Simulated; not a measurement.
# Cu27H5C4N slab: levels of theory

The task, for Cu27H5C4N slab: compare levels of theory; the runs are relaxing the atoms and single point.

Computed with an electronic-structure code (DFT PBE+D3(BJ), scalar-relativistic, plane waves, PAW, and further levels as typed in the inputs, unless a step's input says otherwise).

## 1. The starting structure

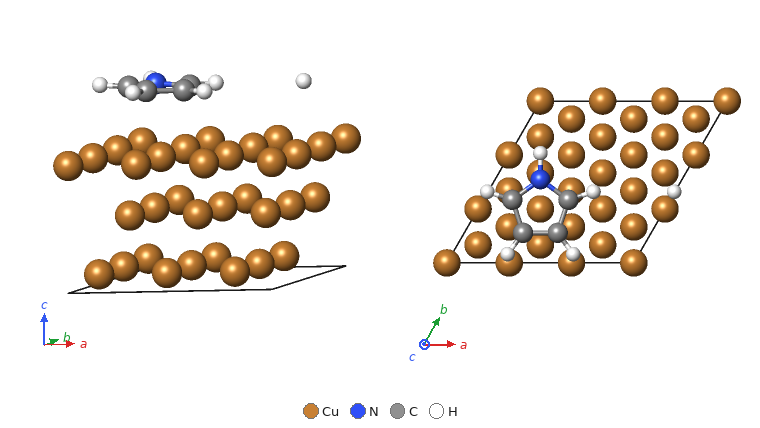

Start, viewed from the side (left, normal up) and from above (right); copper orange, nitrogen blue, carbon grey, hydrogen white. Atoms on the faces are drawn again on the opposite ones.

Coordinates:

```
CELL_PARAMETERS angstrom
7.66857 0.00000 0.00000
3.83429 6.64118 0.00000
0.00000 0.00000 22.17424
ATOMIC_POSITIONS crystal
Cu 0.11111 0.11111 0.40588
Cu 0.44444 0.11111 0.40588
Cu 0.77778 0.11111 0.40588
Cu 0.11111 0.44444 0.40588
Cu 0.44444 0.44444 0.40588
Cu 0.77778 0.44444 0.40588
Cu 0.11111 0.77778 0.40588
Cu 0.44444 0.77778 0.40588
Cu 0.77778 0.77778 0.40588
Cu 0.88889 0.22222 0.50000
Cu 0.22222 0.22222 0.50000
Cu 0.55556 0.22222 0.50000
Cu 0.88889 0.55556 0.50000
Cu 0.22222 0.55556 0.50000
Cu 0.55556 0.55556 0.50000
Cu 0.88889 0.88889 0.50000
Cu 0.22222 0.88889 0.50000
Cu 0.55556 0.88889 0.50000
Cu 0.00000 0.00000 0.59412
Cu 0.33333 0.00000 0.59412
Cu 0.66667 0.00000 0.59412
Cu 0.00000 0.33333 0.59412
Cu 0.33333 0.33333 0.59412
Cu 0.66667 0.33333 0.59412
Cu 0.00000 0.66667 0.59412
Cu 0.33333 0.66667 0.59412
Cu 0.66667 0.66667 0.59412
N 0.24224 0.51553 0.71138
C 0.15512 0.38964 0.71138
C 0.31429 0.18593 0.71138
C 0.49978 0.18593 0.71138
C 0.45525 0.38964 0.71138
H 0.16092 0.67815 0.71363
H 0.99605 0.43989 0.71363
H 0.29729 0.05437 0.71363
H 0.64834 0.05437 0.71363
H 0.56406 0.43989 0.71363
```

## 2. Relaxing the atoms: Cu27H5C4N slab, no spin

The input, input.yaml:

```yaml
crystal:
  lattice:
    - [7.668573042, 0.0, 0.0]
    - [3.834286521, 6.6411790651, 0.0]
    - [0.0, 0.0, 22.1742424462]
  atoms:
    - { symbol: Cu, position: [0.1111111111, 0.1111111111, 0.4058763235] }
    - { symbol: Cu, position: [0.4444444444, 0.1111111111, 0.4058763235] }
    - { symbol: Cu, position: [0.7777777778, 0.1111111111, 0.4058763235] }
    - { symbol: Cu, position: [0.1111111111, 0.4444444444, 0.4058763235] }
    - { symbol: Cu, position: [0.4444444444, 0.4444444444, 0.4058763235] }
    - { symbol: Cu, position: [0.7777777778, 0.4444444444, 0.4058763235] }
    - { symbol: Cu, position: [0.1111111111, 0.7777777778, 0.4058763235] }
    - { symbol: Cu, position: [0.4444444444, 0.7777777778, 0.4058763235] }
    - { symbol: Cu, position: [0.7777777778, 0.7777777778, 0.4058763235] }
    - { symbol: Cu, position: [-0.1111111111, 0.2222222222, 0.5] }
    - { symbol: Cu, position: [0.2222222222, 0.2222222222, 0.5] }
    - { symbol: Cu, position: [0.5555555556, 0.2222222222, 0.5] }
    - { symbol: Cu, position: [-0.1111111111, 0.5555555556, 0.5] }
    - { symbol: Cu, position: [0.2222222222, 0.5555555556, 0.5] }
    - { symbol: Cu, position: [0.5555555556, 0.5555555556, 0.5] }
    - { symbol: Cu, position: [-0.1111111111, 0.8888888889, 0.5] }
    - { symbol: Cu, position: [0.2222222222, 0.8888888889, 0.5] }
    - { symbol: Cu, position: [0.5555555556, 0.8888888889, 0.5] }
    - { symbol: Cu, position: [0.0, 0.0, 0.5941236765] }
    - { symbol: Cu, position: [0.3333333333, 0.0, 0.5941236765] }
    - { symbol: Cu, position: [0.6666666667, 0.0, 0.5941236765] }
    - { symbol: Cu, position: [0.0, 0.3333333333, 0.5941236765] }
    - { symbol: Cu, position: [0.3333333333, 0.3333333333, 0.5941236765] }
    - { symbol: Cu, position: [0.6666666667, 0.3333333333, 0.5941236765] }
    - { symbol: Cu, position: [0.0, 0.6666666667, 0.5941236765] }
    - { symbol: Cu, position: [0.3333333333, 0.6666666667, 0.5941236765] }
    - { symbol: Cu, position: [0.6666666667, 0.6666666667, 0.5941236765] }
    - { symbol: "N", position: [0.2422350518, 0.5155298963, 0.7113768366] }
    - { symbol: C, position: [0.1551182024, 0.3896351676, 0.7113768366] }
    - { symbol: C, position: [0.3142886066, 0.1859332175, 0.7113768366] }
    - { symbol: C, position: [0.4997781759, 0.1859332175, 0.7113768366] }
    - { symbol: C, position: [0.45524663, 0.3896351676, 0.7113768366] }
    - { symbol: H, position: [0.160924189, 0.678151622, 0.7136317051] }
    - { symbol: H, position: [-0.0039498484, 0.4398880445, 0.7136317051] }
    - { symbol: H, position: [0.2972900075, 0.0543694778, 0.7136317051] }
    - { symbol: H, position: [0.6483405147, 0.0543694778, 0.7136317051] }
    - { symbol: H, position: [0.5640618039, 0.4398880445, 0.7136317051] }
scf:
  occupations: { method: gaussian, width: 0.1 }
output:
  forces: true
  write_density: true
  write_potential: true
  elf: true
  volumetric_format: npy
hamiltonian:
  xc: pbe
  dispersion: d3bj
kpoints:
  mp_grid: { grid: [4, 4, 1] }
efield:
  axis: 3
  dipole_correction: true
relax:
  f_tol: 0.01
  max_steps: 70
  constraints: [{ sites: [0, 1, 2, 3, 4, 5, 6, 7, 8] }]
  escape_saddle: false
```

Launch:

```sh
> dft run input.yaml --threads 8 --pin off --max-ram 15360MiB --backend cpu --events-out ev --progress --plain --runs-dir out
```

Output:

```text
Warning: RAYON_NUM_THREADS=8 ignored (pool sized by the plan → 8); use --threads N
Engine: dft, aarch64-unknown-linux-gnu
Pseudopotentials: kind: paw
Pseudopotential: Cu, paw, valence charge 19, recommended cutoff 420 eV (normal), Cu.paw
Pseudopotential: N, paw, valence charge 5, recommended cutoff 420 eV (normal), N.paw
Pseudopotential: C, paw, valence charge 4, recommended cutoff 420 eV (normal), C.paw
Pseudopotential: H, paw, valence charge 1, recommended cutoff 420 eV (normal), H.paw
Functional definition: PBE
  parameter kappa = 0.804
  parameter beta = 0.06672455060314922
  exchange = pbe_x(kappa = kappa, mu = beta*pi^2/3)
  correlation = pbe_c(beta = beta)
Crystal: 37 atoms, lattice volume = 1129.298 Å³
Basis set: ecut = 420 eV, 22005 PW (Γ), exchange–correlation on 108×108×300 points (8 copies of the dense FFT grid, shifted against one another)
Bands: 324, of which v1, the nominal top of the filled ones, is band 270 counted from 1 (269 counted from 0)
Symmetry: 2 space group operations
Space group: Cm (ITA 8), of the structure as read, at distance tolerance 1.0e-4 Å
k-points: 7 of 16 (time reversal used)
Non-local potential: Cu, projectors of the file, l = 0: 3, l = 1: 2, l = 2: 3, l = 3: 1
Non-local potential: N, projectors of the file, l = 0: 2, l = 1: 2, l = 2: 1
Non-local potential: C, projectors of the file, l = 0: 2, l = 1: 2, l = 2: 1
Non-local potential: H, projectors of the file, l = 0: 2, l = 1: 1
PAW form: soft (Blöchl's): semilocal exchange-correlation on the pseudo side does not see the compensation charge
PAW one-centre angular grid: Cu, 590 points (default); XC on 64 Gauss nodes
PAW one-centre angular grid: N, 110 points (default); XC on 64 Gauss nodes
PAW one-centre angular grid: C, 110 points (default); XC on 64 Gauss nodes
PAW one-centre angular grid: H, 110 points (default); XC on 64 Gauss nodes
Initial density: superposition of atomic densities (neutral atoms: chi_scale 0, normalization atom), corrected by the library's trained network
Initial wavefunctions: pseudopotential atomic-orbital guess
Functional: x = pbe(κ = 0.804, μ = 0.2195149727645171), c = pbe(β = 0.06672455060314922)
SCF iter   1: F=—  HF=-180349.085146 eV  |F-HF|=—  |Δ(HF+E_count)|=         —  Δρ=3.50e-3  dr2=9.43e-1  ethr=1.77e-3  p=0.427 e·Å  D=6.83e-2 V/Å  ΔV_dip=-1.52 eV  dr2_dipole=2.62e-1  V_vac-E_F(+/−)=3.38/4.89 eV  ⟨swp⟩=6.6  Hψ=8985  notcnv=0  defer=185
efield: sawtooth ramp at fractional position 0.0098 (placed from the atoms, in the widest stretch of the axis that holds none; the zero of the levels goes with the place), width 0.1000; the density the first Hamiltonian is built on has a dipole p = 0.427 e·Å; the dipole correction subtracts the counter field D = 6.83e-2 V/Å, which shifts the + side's vacuum level by -1.52 eV against the − side's; the planar-averaged density in the ramp window peaks in size at 7.7e-5 e/Å³
preconditioner: auto → LDOS  [metal: Δε(μ)=0.005 eV  Ē_g=7.846 eV  σ=0.100 eV  W_gap=0.03  n_scr=250 (ndim 8)  ℏωp=19.9 eV  f_vac=0.611  D(μ)=27.81/eV (n_scr^D=188)  β→1.0]
SCF iter   2: F=—  HF=-180349.084317 eV  |F-HF|=—  |Δ(HF+E_count)|=   8.29e-4  Δρ=5.40e-3  dr2=3.38e-1  ethr=1.75e-4  p=0.427 e·Å  D=6.85e-2 V/Å  ΔV_dip=-1.52 eV  dr2_dipole=3.68e-2  V_vac-E_F(+/−)=3.31/4.83 eV  ⟨swp⟩=2.0  Hψ=3795  notcnv=0  defer=314
SCF iter   3: F=—  HF=-180349.075004 eV  |F-HF|=—  |Δ(HF+E_count)|=   9.31e-3  Δρ=3.64e-3  dr2=1.66e-1  ethr=6.27e-5  p=0.416 e·Å  D=6.66e-2 V/Å  ΔV_dip=-1.48 eV  dr2_dipole=2.79e-2  V_vac-E_F(+/−)=3.32/4.80 eV  ⟨swp⟩=2.0  Hψ=3397  notcnv=0  defer=314
SCF iter   4: F=—  HF=-180349.053445 eV  |F-HF|=—  |Δ(HF+E_count)|=   2.16e-2  Δρ=2.15e-3  dr2=7.32e-2  ethr=3.09e-5  p=0.408 e·Å  D=6.54e-2 V/Å  ΔV_dip=-1.45 eV  dr2_dipole=1.07e-2  V_vac-E_F(+/−)=3.35/4.80 eV  ⟨swp⟩=2.0  Hψ=3416  notcnv=0  defer=314
[... 65 lines left out ...]
  atom  17  Cu    -0.00076120    -0.00058171     0.00056722
  atom  18  Cu     0.00000000    -0.00017548    -0.00046478
  atom  19  Cu     0.00000000    -0.00203173     0.00131960
  atom  20  Cu     0.00043745     0.00059463    -0.00014040
  atom  21  Cu    -0.00043745     0.00059463    -0.00014040
  atom  22  Cu    -0.00142858    -0.00115779     0.00050336
  atom  23  Cu     0.00000000     0.00203348     0.00024921
  atom  24  Cu     0.00142858    -0.00115779     0.00050336
  atom  25  Cu    -0.00206442     0.00098390     0.00014137
  atom  26  Cu     0.00206442     0.00098390     0.00014137
  atom  27  Cu     0.00000000     0.00146213    -0.00021271
  atom  28  N      0.00000000     0.00315957     0.00048110
  atom  29  C      0.00092861    -0.00131240    -0.00311666
  atom  30  C      0.00614489     0.00289796     0.00094028
  atom  31  C     -0.00614489     0.00289796     0.00094028
  atom  32  C     -0.00092861    -0.00131240    -0.00311666
  atom  33  H      0.00000000    -0.00411451     0.00026861
  atom  34  H     -0.00095950     0.00119232     0.00166303
  atom  35  H      0.00066571    -0.00200335    -0.00008305
  atom  36  H     -0.00066571    -0.00200335    -0.00008305
  atom  37  H      0.00095950     0.00119232     0.00166303
  max |Σ_I F_I| component: 1.80e-4 eV/Å
--- Band table (eV; the first three rows and the last of 7) ---
[... 4 lines left out ...]
--- Relaxed structure (25 steps of the walk, 25 accepted, 0 SCFs on fresh bases) ---
  F+E_penalty+E_count = -180349.76425347 eV   max|allowed force component| = 6.145e-3 eV/Å
  atoms:
    - { symbol: Cu, position: [0.11111111109999994, 0.1111111111, 0.4058763235] }
    - { symbol: Cu, position: [0.44444444445, 0.1111111111, 0.4058763235] }
    - { symbol: Cu, position: [0.7777777777999998, 0.1111111111, 0.4058763235] }
    - { symbol: Cu, position: [0.11111111114999991, 0.4444444444, 0.4058763235] }
    - { symbol: Cu, position: [0.44444444445, 0.4444444444, 0.4058763235] }
    - { symbol: Cu, position: [0.7777777777999999, 0.4444444444, 0.4058763235] }
    - { symbol: Cu, position: [0.11111111109999988, 0.7777777778000001, 0.4058763235] }
    - { symbol: Cu, position: [0.44444444439999986, 0.7777777778000001, 0.4058763235] }
    - { symbol: Cu, position: [0.7777777777999998, 0.7777777778000001, 0.4058763235] }
    - { symbol: Cu, position: [-0.11157819628747379, 0.22315639257494752, 0.4967480434593742] }
    - { symbol: Cu, position: [0.22183690210642865, 0.22225543374317427, 0.49754733300176235] }
    - { symbol: Cu, position: [0.5559076641503973, 0.22225543374317427, 0.49754733300176235] }
    - { symbol: Cu, position: [-0.11028938901083865, 0.555721511745704, 0.49789510738559684] }
    - { symbol: Cu, position: [0.2218529094941395, 0.556294181011721, 0.49865852590824544] }
    - { symbol: Cu, position: [0.5545678772651343, 0.555721511745704, 0.49789510738559684] }
    - { symbol: Cu, position: [-0.11101021735652539, 0.88770121966614, 0.4978401626681609] }
    - { symbol: Cu, position: [0.22330899769038504, 0.88770121966614, 0.4978401626681609] }
    - { symbol: Cu, position: [0.5557948995595127, 0.8884102008809747, 0.4976808418823016] }
    - { symbol: Cu, position: [-0.0020100262559172473, 0.004020052511834411, 0.5870560611407089] }
    - { symbol: Cu, position: [0.3338681197842103, 0.00043400369673935173, 0.5895040882675097] }
    - { symbol: Cu, position: [0.6656978765190505, 0.00043400369673935173, 0.5895040882675097] }
    - { symbol: Cu, position: [-0.00018325709555425118, 0.3323292421782926, 0.5893414757406] }
    - { symbol: Cu, position: [0.3348286593729019, 0.3303426812541962, 0.5890557222254406] }
    - { symbol: Cu, position: [0.6678540149172617, 0.3323292421782926, 0.5893414757406] }
    - { symbol: Cu, position: [-0.00163930181475741, 0.6660371510475783, 0.5909589354116372] }
    - { symbol: Cu, position: [0.33560215076717875, 0.6660371510475783, 0.5909589354116372] }
    - { symbol: Cu, position: [0.6668119484172087, 0.6663761031655826, 0.5893787345433495] }
    - { symbol: N, position: [0.036636723176941555, 0.9267265536461169, 0.7163454052243636] }
    - { symbol: C, position: [-0.051250382568791164, 0.8083977203753886, 0.7138787029593564] }
    - { symbol: C, position: [0.10242528467090639, 0.6085489192014439, 0.7122659091987835] }
    - { symbol: C, position: [0.2890257961276498, 0.6085489192014439, 0.7122659091987835] }
    - { symbol: C, position: [0.24285266219340246, 0.8083977203753886, 0.7138787029593564] }
    - { symbol: H, position: [-0.03909485963109871, 1.0781897192621972, 0.7095126354718113] }
    - { symbol: H, position: [-0.2134083938536701, 0.8740410092585716, 0.714557457975339] }
    - { symbol: H, position: [0.08286400240299732, 0.4779846923504479, 0.7128124455055103] }
    - { symbol: H, position: [0.43915130524655477, 0.4779846923504479, 0.7128124455055103] }
    - { symbol: H, position: [0.33936738459509813, 0.8740410092585716, 0.714557457975339] }
```

Run time: 28 min. Hardware: 8 threads of Arm Neoverse V1, shared host; peak memory 12 GiB.

The steps of the relaxation:

| step | energy from step 1 (eV/cell) | largest force component (eV/Å) |
| --- | --- | --- |
| 1 | 0.0000 | 2.3033 |
| 2 | -0.4424 | 1.2098 |
| 3 | -0.5658 | 0.3854 |
| 4 | -0.5736 | 0.1766 |
| 5 | -0.5774 | 0.0657 |
| 6 | -0.5796 | 0.0371 |
| 7 | -0.5897 | 0.1709 |
| 8 | -0.6048 | 0.2676 |
| 9 | -0.6225 | 0.3213 |
| 10 | -0.6470 | 0.1852 |
| 11 | -0.6624 | 0.0512 |
| 12 | -0.6713 | 0.0551 |
| 13 | -0.6784 | 0.1117 |
| 14 | -0.6811 | 0.0589 |
| 15 | -0.6824 | 0.0714 |
| 16 | -0.6831 | 0.0404 |
| 17 | -0.6838 | 0.0269 |
| 18 | -0.6869 | 0.0614 |
| 19 | -0.6929 | 0.0943 |
| 20 | -0.7014 | 0.1243 |
| 21 | -0.7096 | 0.1427 |
| 22 | -0.7148 | 0.0873 |
| 23 | -0.7153 | 0.0442 |
| 24 | -0.7154 | 0.0173 |
| 25 | -0.7155 | 0.0061 |

Step 1 is the start.

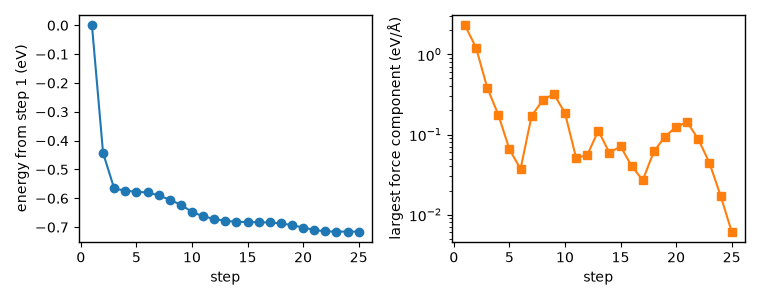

Energy and largest force along the relaxation.

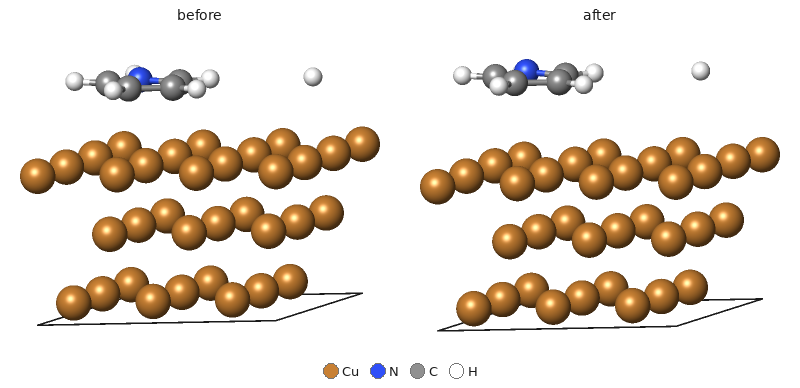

The structure before (left) and after (right) the relaxation, drawn at the same scale.

The cell repeats along c, and a dipole correction in the vacuum removes the field between the copies.

Atoms 1, 2, 3, 4, 5, 6, 7, 8, 9, counted from 1, stay fixed.

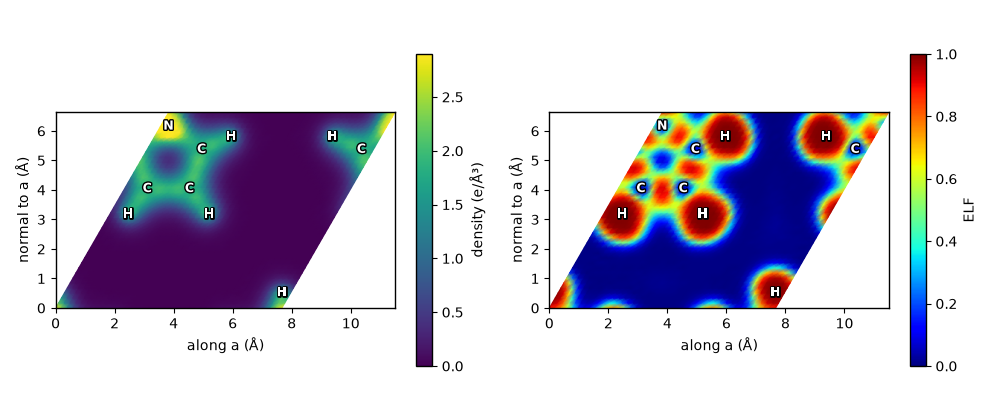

Density (left) and ELF (right) in a lattice plane of the grid's cell (edges 7.67 and 7.67 Å, at 0.710 of the third edge), which holds N and C and H. Only atoms in the plane are labelled; the density scale stops at 2.90 e/Å³. Both are smooth fields of the valence electrons: close to the nuclei they are not physical.

Maxima of ELF outside the ion cores: 1.00 at H; 0.92 on the C–C line, 0.6 Å from C; 0.90 on the N–C line, 0.6 Å from N.

## 3. Single point: PBE

It takes the final geometry of step 2.

The input, input.yaml:

```yaml
crystal:
  lattice:
    - [7.668573042, 0.0, 0.0]
    - [3.834286521, 6.6411790651, 0.0]
    - [0.0, 0.0, 22.1742424462]
  atoms:
    - { symbol: Cu, position: [0.1111111111, 0.1111111111, 0.4058763235] }
    - { symbol: Cu, position: [0.4444444444, 0.1111111111, 0.4058763235] }
    - { symbol: Cu, position: [0.7777777778, 0.1111111111, 0.4058763235] }
    - { symbol: Cu, position: [0.1111111111, 0.4444444444, 0.4058763235] }
    - { symbol: Cu, position: [0.4444444444, 0.4444444444, 0.4058763235] }
    - { symbol: Cu, position: [0.7777777778, 0.4444444444, 0.4058763235] }
    - { symbol: Cu, position: [0.1111111111, 0.7777777778, 0.4058763235] }
    - { symbol: Cu, position: [0.4444444444, 0.7777777778, 0.4058763235] }
    - { symbol: Cu, position: [0.7777777778, 0.7777777778, 0.4058763235] }
    - { symbol: Cu, position: [-0.1115781963, 0.2231563926, 0.4967480435] }
    - { symbol: Cu, position: [0.2218369021, 0.2222554337, 0.497547333] }
    - { symbol: Cu, position: [0.5559076642, 0.2222554337, 0.497547333] }
    - { symbol: Cu, position: [-0.110289389, 0.5557215117, 0.4978951074] }
    - { symbol: Cu, position: [0.2218529095, 0.556294181, 0.4986585259] }
    - { symbol: Cu, position: [0.5545678773, 0.5557215117, 0.4978951074] }
    - { symbol: Cu, position: [-0.1110102174, 0.8877012197, 0.4978401627] }
    - { symbol: Cu, position: [0.2233089977, 0.8877012197, 0.4978401627] }
    - { symbol: Cu, position: [0.5557948996, 0.8884102009, 0.4976808419] }
    - { symbol: Cu, position: [-0.0020100263, 0.0040200525, 0.5870560611] }
    - { symbol: Cu, position: [0.3338681198, 0.0004340037, 0.5895040883] }
    - { symbol: Cu, position: [0.6656978765, 0.0004340037, 0.5895040883] }
    - { symbol: Cu, position: [-0.0001832571, 0.3323292422, 0.5893414757] }
    - { symbol: Cu, position: [0.3348286594, 0.3303426813, 0.5890557222] }
    - { symbol: Cu, position: [0.6678540149, 0.3323292422, 0.5893414757] }
    - { symbol: Cu, position: [-0.0016393018, 0.666037151, 0.5909589354] }
    - { symbol: Cu, position: [0.3356021508, 0.666037151, 0.5909589354] }
    - { symbol: Cu, position: [0.6668119484, 0.6663761032, 0.5893787345] }
    - { symbol: "N", position: [0.0366367232, 0.9267265536, 0.7163454052] }
    - { symbol: C, position: [-0.0512503826, 0.8083977204, 0.713878703] }
    - { symbol: C, position: [0.1024252847, 0.6085489192, 0.7122659092] }
    - { symbol: C, position: [0.2890257961, 0.6085489192, 0.7122659092] }
    - { symbol: C, position: [0.2428526622, 0.8083977204, 0.713878703] }
    - { symbol: H, position: [-0.0390948596, 1.0781897193, 0.7095126355] }
    - { symbol: H, position: [-0.2134083939, 0.8740410093, 0.714557458] }
    - { symbol: H, position: [0.0828640024, 0.4779846924, 0.7128124455] }
    - { symbol: H, position: [0.4391513052, 0.4779846924, 0.7128124455] }
    - { symbol: H, position: [0.3393673846, 0.8740410093, 0.714557458] }
scf:
  occupations: { method: gaussian, width: 0.1 }
output:
  forces: true
hamiltonian:
  xc: pbe
kpoints:
  mp_grid: { grid: [4, 4, 1] }
efield:
  axis: 3
  dipole_correction: true
```

Launch:

```sh
> dft run input.yaml --threads 8 --pin off --max-ram 15360MiB --backend cpu --events-out ev --progress --plain --runs-dir out
```

Output (excerpt; [...] marks lines left out):

```text
Warning: RAYON_NUM_THREADS=8 ignored (pool sized by the plan → 8); use --threads N
[...]
[... 6 set-up lines as earlier in the session ...]
[...]
Crystal: 37 atoms, lattice volume = 1129.298 Å³
Basis set: ecut = 420 eV, 22005 PW (Γ), exchange–correlation on 108×108×300 points (8 copies of the dense FFT grid, shifted against one another)
Bands: 307, of which v1, the nominal top of the filled ones, is band 270 counted from 1 (269 counted from 0)
[... 2 set-up lines as earlier in the session ...]
[...]
SCF converged after 15 iterations
Free energy (F): -180338.237398 eV
[...]
E sigma→0 (E₀):  -180338.164949 eV
Entropy (-TS):   -0.144897 eV (-3.916 meV/atom)
Fermi energy:    2.331128 eV
Dipole field:    D = 0.049720 V/Å  (p = 0.310296 e·Å, saw-weighted, corrected)
Work function:   Φ+ = 3.6609 eV   Φ− = 4.7634 eV
Levels:          The Fermi level and band energies are counted from a zero that moves with the ramp; work functions are not
[...]
--- Forces (eV/Å), atoms counted from 1 ---
  atom   1  Cu     0.01137267    -0.01882453    -0.16534987
  atom   2  Cu     0.00000000    -0.00475113    -0.14894873
  atom   3  Cu    -0.01137267    -0.01882453    -0.16534987
  atom   4  Cu     0.00958576     0.00894778    -0.11861910
  atom   5  Cu    -0.00958576     0.00894778    -0.11861910
  atom   6  Cu     0.00000000     0.02405096    -0.15629549
  atom   7  Cu     0.00000000    -0.00532116    -0.13317128
  atom   8  Cu    -0.00072064     0.00116172    -0.14788056
[...]
```

Wall time 81 s (8 threads of Arm Neoverse V1, shared host); peak memory 8.3 GiB.

(Continued in part 2 of 2.)
